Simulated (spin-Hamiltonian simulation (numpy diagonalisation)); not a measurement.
# Simulated EPR of an O⁻ hole

A spin Hamiltonian for a hole on one oxygen ion (O⁻), solved numerically at 9.5 GHz and averaged over a powder, gives this EPR spectrum. It is a simulation with set parameters, not a fit to a sample.

| parameter | value |
| --- | --- |
| electron spin S | 1/2 |
| g along x, y, z | 2.0197, 2.0251, 2.0016 |
| A(¹⁷O) along x, y, z (MHz) | 37.1, 37.1, −272 |
| isotopes | natural (0.04 % ¹⁷O) |
| microwave frequency (GHz) | 9.5 |
| line width, peak to peak (mT) | 1.5 |

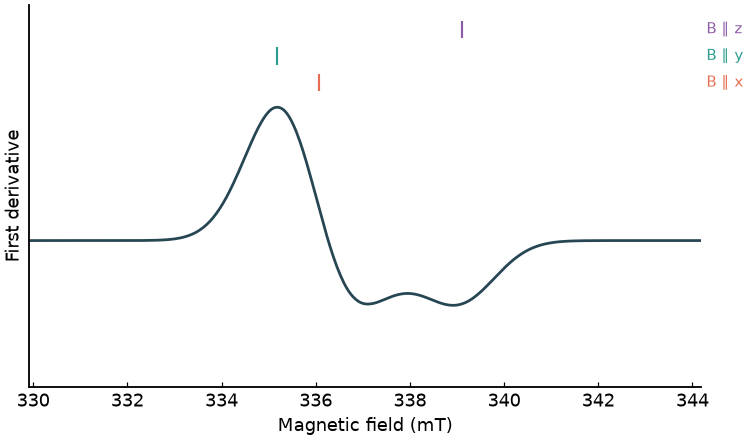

The marks above the curve show where single crystallites absorb with the field along the named axis, hyperfine splitting left out.

## Exercises

1. Where does the main signal, that of atoms without a nuclear spin, begin and end, and which g values belong to these fields?

## Answers

1. Apart from the line width, near 335.2 and 339.1 mT. With g = hν/(μ_B B) = 71.448 × ν (GHz) / B (mT) these are g = 2.025 and 2.002.
